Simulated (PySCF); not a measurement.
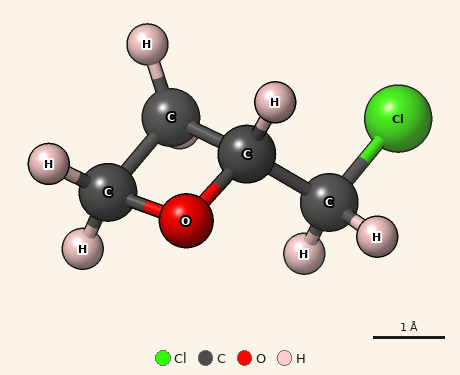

Starting structure of C4H7ClO. Style: ball-and-stick. Shown at a tilt.

The start comes from GFN2-xTB. Its atoms were then displaced at random by about 0.01 Å.

These are results of PBE0-D3(BJ)/def2-SVP geometry optimisation, gas phase (PySCF 2.14.0, density-fitted response routines), not measurements.

```xyz
13

Cl    2.3570    1.4431   -0.6589
C     1.6006   -0.1262   -0.3549
C     0.3739    0.0385    0.5406
C    -0.8030    0.6997   -0.0925
C    -1.5014   -0.6737    0.1071
O    -0.3115   -1.1907    0.7099
H     1.3278   -0.5521   -1.3126
H     2.3741   -0.7449    0.1176
H     0.6962    0.4650    1.5349
H    -0.7044    0.9961   -1.1142
H    -1.2760    1.5123    0.4891
H    -1.7629   -1.2078   -0.7857
H    -2.3645   -0.6762    0.8094
```

> What does the optimiser find from here?

The atom that moves furthest after the best rigid fit is H10 (0.061 Å). By element the largest moves are H 0.061 Å, C 0.041 Å, Cl 0.031 Å, O 0.027 Å. Among the contacts that change: C3–C4 1.491 → 1.534 Å, C4–H10 1.068 → 1.099 Å, C3–H9 1.129 → 1.105 Å, C4–C5 1.554 → 1.533 Å. Bond angles that change, for instance: C5–C4–H10 114.2° → 116.9°, C5–C4–H11 112.9° → 115.3°, Cl1–C2–H8 105.8° → 108.1°. Over 8 geometry steps the energy falls by 2.44 kcal/mol.

History of the run:

```csv
step,"E − E(0), kcal/mol"
0,0.00
1,-1.72
2,-2.24
3,-2.35
4,-2.39
5,-2.42
6,-2.43
7,-2.44
8,-2.44
```

Final geometry:

```xyz
13

Cl    2.3501    1.4437   -0.6890
C     1.5936   -0.1358   -0.3447
C     0.3912    0.0515    0.5533
C    -0.8411    0.7095   -0.0797
C    -1.4780   -0.6717    0.1081
O    -0.3000   -1.1846    0.7335
H     1.2983   -0.5900   -1.3012
H     2.3449   -0.7776    0.1358
H     0.7179    0.4894    1.5138
H    -0.7048    1.0575   -1.1129
H    -1.2876    1.5172    0.5141
H    -1.7260   -1.2149   -0.8210
H    -2.3527   -0.7112    0.7795
```

The end point in the same view:

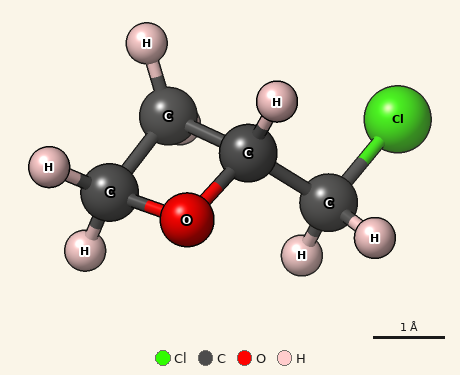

The PBE0-D3(BJ)/def2-SVP geometry optimisation behind this (13 atoms in its input) took 45 s of wall time on one thread of Intel Xeon Platinum 8488C, with a peak memory of 0.5 GiB. The host was shared with other jobs, which can slow a run.
